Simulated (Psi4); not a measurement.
**C2H6S2 (dimethyl disulfide) at HF/3-21G**

What is the vertical ionisation energy of C2H6S2 (dimethyl disulfide) at HF/3-21G? 

The results are computed with Psi4 1.11.

## (1) Starting point

C2H6S2 has 10 atoms, charge 0, and is taken as a singlet. SMILES: `CSSC`. The coordinates come from a PBE0-D4/def2-TZVP relaxation. This is one conformer, not always the lowest.

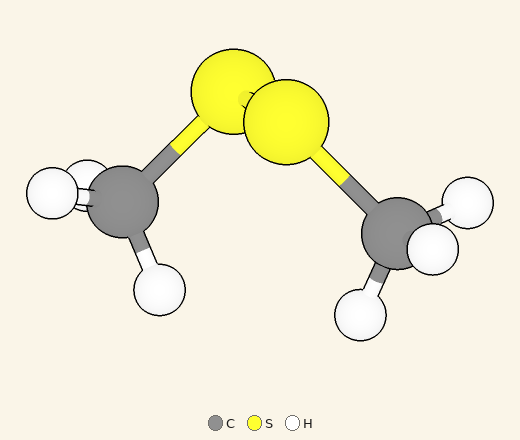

The structure, seen from a chosen angle (carbon grey, sulfur yellow, hydrogen white).

## (2) A single-point energy at HF/3-21G

input.in reads:

```
memory 1600 MB

molecule geom {
  C
  S 1 1.804968
  S 2 2.027452 1 103.35867
  C 3 1.804859 2 103.36621 1 86.05108
  H 1 1.089851 2 111.31384 3 -64.95089
  H 1 1.089237 5 110.32211 2 -123.11125
  H 1 1.092538 6 109.38333 5 119.83002
  H 4 1.092525 3 106.21137 2 176.61201
  H 4 1.089903 8 108.94166 3 -120.00022
  H 4 1.089247 9 110.32405 8 120.08877
  units angstrom
  symmetry c1
  no_reorient
  no_com
}

set basis 3-21G
set puream true
set e_convergence 1e-09
set d_convergence 1e-08
set scf_type pk

e_tot, wfn = energy('scf', return_wfn=True)
oeprop(wfn, 'QUADRUPOLE', 'WIBERG_LOWDIN_INDICES', 'DIPOLE', title='SCF')
```

Run with:

```
$ psi4 -i input.in -o input.out -n 1
```

input.out:

```text
[...]
  Running in c1 symmetry.
[...]
  Nuclear repulsion =  223.208545354294785
[...]
  Multiplicity = 1
[...]
  Nalpha       = 25
  Nbeta        = 25
[...]
    Number of basis functions: 56
[...]
   @RHF iter   1:  -869.84878313590366   -4.56291e-01   4.00484e-03 DIIS/ADIIS
[...]
   @RHF iter  10:  -869.88767017879763   -8.07177e-12   4.84442e-09 DIIS
[...]
    Orbital Energies [Eh]
    ---------------------
    Doubly Occupied:
       1A    -91.327648     2A    -91.327486     3A    -11.210743
       4A    -11.210625     5A     -8.930842     6A     -8.929893
       7A     -6.605852     8A     -6.605195     9A     -6.602161
      10A     -6.602031    11A     -6.599136    12A     -6.599124
      13A     -1.118799    14A     -1.028667    15A     -0.919615
      16A     -0.792812    17A     -0.620739    18A     -0.610641
      19A     -0.606960    20A     -0.589809    21A     -0.535656
      22A     -0.493759    23A     -0.433885    24A     -0.365734
      25A     -0.357655
[...]
  @RHF Final Energy:  -869.88767017879763
   => Energetics <=
    Nuclear Repulsion Energy =            223.2085453542947846
    One-Electron Energy =               -1644.1414961380255590
    Two-Electron Energy =                 551.0452806049331684
    Total Energy =                       -869.8876701787976344
[...]
 Multipole Moments:
 ------------------------------------------------------------------------------------
     Multipole            Electronic (a.u.)      Nuclear  (a.u.)        Total (a.u.)
 ------------------------------------------------------------------------------------
 L = 1.  Multiply by 2.5417464519 to convert [e a0] to [Debye]
 Dipole X            :         -3.5113427            4.2369350            0.7255922
 Dipole Y            :          0.8698472           -1.0495484           -0.1797012
 Dipole Z            :          3.6605672           -4.4169881           -0.7564209
 Magnitude           :                                                    1.0634610
 L = 2.  Multiply by 1.3450342976 to convert [e a0^2] to [Debye ang]
 Quadrupole XX       :       -129.7869489           99.2434237          -30.5435252
 Quadrupole XY       :         79.2641697          -81.2351847           -1.9710150
[...]
```

It took 2.5 s on 1 thread of Intel Xeon Platinum 8488C (Sapphire Rapids), shared host; peak memory 0.2 GiB.

## (3) The doublet cation: energy and forces at UHF/3-21G

job.json reads:

```json
{
 "schema_name": "qcschema_input",
 "schema_version": 1,
 "molecule": {
  "schema_name": "qcschema_molecule",
  "schema_version": 2,
  "symbols": ["C", "S", "S", "C", "H", "H", "H", "H", "H", "H"],
  "geometry": [-1.98666907, 2.83799069, -0.59942113, 1.39915322, 2.56379143, -0.29082885, 1.82887694, -0.22620022, 2.29960772, 1.72947735, -3.07004906, 0.41933023, -2.80699919, 1.12476499, -1.39537377, -2.84611652, 3.26261215, 1.22208588, -2.32190649, 4.40778619, -1.89785195, 2.07076189, -4.63474229, 1.72229639, -0.11602918, -3.3223275, -0.45958139, 3.20610934, -3.04038036, -1.01440498],
  "molecular_charge": 1,
  "molecular_multiplicity": 2,
  "fix_symmetry": "c1",
  "fix_com": true,
  "fix_orientation": true
 },
 "driver": "gradient",
 "model": {
  "method": "hf",
  "basis": "3-21G"
 },
 "keywords": {
  "reference": "uhf",
  "puream": true,
  "e_convergence": 1e-09,
  "d_convergence": 1e-08,
  "scf_type": "pk",
  "maxiter": 200,
  "scf_properties": ["WIBERG_LOWDIN_INDICES", "QUADRUPOLE", "MULLIKEN_CHARGES"]
 }
}
```

Run with:

```
$ psi4 --qcschema job.json -n 1 --memory 1600MB
```

stdout (excerpt; [...] marks lines left out):

```text
[...]
  Running in c1 symmetry.
[...]
  Nuclear repulsion =  223.208565161918330
[...]
  Multiplicity = 2
[...]
  Nalpha       = 25
  Nbeta        = 24
[...]
    Number of basis functions: 56
[...]
   @UHF iter   1:  -869.49875855032258   -1.06266e-01   4.77764e-03 DIIS/ADIIS
[...]
   @UHF iter  20:  -869.56397148741053   -1.70530e-12   3.09625e-09 DIIS
[...]
   @S^2 Observed:                7.877132259E-01
[...]
  @UHF Final Energy:  -869.56397148741053
   => Energetics <=
    Nuclear Repulsion Energy =            223.2085651619183295
    One-Electron Energy =               -1631.8483038184558609
    Two-Electron Energy =                 539.0757671691269479
    Total Energy =                       -869.5639714874105266
  UHF NO Occupations:
  HONO-2 :   23  A 1.9995657
  HONO-1 :   24  A 1.9819434
[...]
 Multipole Moments:
[...]
  Mulliken Charges: (a.u.)
   Center  Symbol    Alpha    Beta     Spin     Total
       1     C     3.46473  3.47647 -0.01174 -0.94119
       2     S     8.01334  7.53284  0.48050  0.45382
       3     S     8.01330  7.53285  0.48045  0.45386
       4     C     3.46477  3.47651 -0.01174 -0.94128
       5     H     0.34851  0.34760  0.00091  0.30389
       6     H     0.34612  0.31560  0.03052  0.33828
       7     H     0.32730  0.32748 -0.00017  0.34522
       8     H     0.32730  0.32748 -0.00018  0.34523
       9     H     0.34851  0.34761  0.00090  0.30388
      10     H     0.34612  0.31559  0.03054  0.33829
[...]
  -Total Gradient:
     Atom            X                  Y                   Z
    ------   -----------------  -----------------  -----------------
       1        0.045066496915     0.001443364223     0.024734596060
       2       -0.016906424341    -0.058705602807     0.020897432667
       3       -0.031671068441     0.022866117534    -0.051429540304
       4        0.018618690621     0.045503593175     0.015270679688
       5       -0.002039808628    -0.006208026086    -0.003291391938
       6       -0.008385593746     0.000074724454     0.004271977597
       7       -0.001034135210     0.005950208853    -0.005762739581
       8        0.000740557225    -0.006143177377     0.005586098726
       9       -0.006954307995    -0.000409176562    -0.002341657329
      10        0.002565593594    -0.004372025413    -0.007935455584
[...]
```

Wall time 3.3 s (1 thread of Intel Xeon Platinum 8488C (Sapphire Rapids), shared host); peak memory 0.2 GiB.

## (4) Outcome

Level: HF/3-21G.

| quantity | value |
| --- | --- |
| singlet C2H6S2: total energy | -869.88767 Eh |
| singlet C2H6S2: dipole moment | 2.70 D |
| singlet C2H6S2: HOMO energy | -9.73 eV |
| singlet C2H6S2: LUMO energy | 3.58 eV |
| singlet C2H6S2: HOMO–LUMO gap | 13.31 eV |
| doublet cation: total energy | -869.56397 Eh |
| doublet cation: HOMO energy (highest over α and β) | -15.30 eV |
| doublet cation: LUMO energy (lowest over α and β) | -7.85 eV |
| doublet cation: ⟨S²⟩ | 0.788 |
| doublet cation: largest force on an atom | 3.321 eV/Å |
| vertical ionisation energy (to the doublet cation) | 8.808 eV |

The vertical ionisation energy comes to 8.81 eV (203 kcal/mol). The negative HOMO energy of the first species, 9.73 eV, lies 0.92 eV above that difference.
